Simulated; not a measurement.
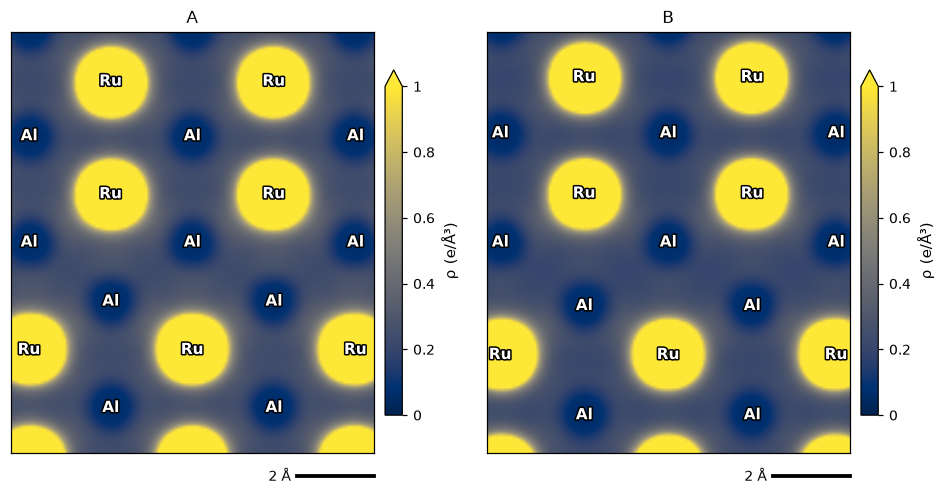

Al4Ru3. The valence pseudo-density of two cells that differ in size, on the (001) plane of each (indices in the axes of the calculation cell), at one length scale and on one colour scale: B has 14.2 Å³ an atom and A 12.9.

Computed with DFT PBE, scalar-relativistic, plane waves, PAW.

The density is the valence pseudo-density of a PAW calculation; it isn't the true density close to the nuclei.

Question: What does the compression do to the bonding and the properties?

Answer: From the larger cell to the smaller, the shortest Al–Ru contact goes from 2.54 to 2.48 Å, and the density at its midpoint from 0.4 to 0.44 e/Å³; Al–Al goes from 2.75 to 2.63 Å, and the density at its midpoint from 0.2 to 0.23 e/Å³; the pressure goes from −5 to 13 GPa.

Time and hardware: of two timed runs behind this (PBE fixed-volume relaxation; inputs of 7 atoms), the shorter needed 3.8 min of wall time and the longer 4.4 min, on one thread of AMD EPYC 7R43 (Zen 3). The hosts were shared with other jobs. The program was a development build.
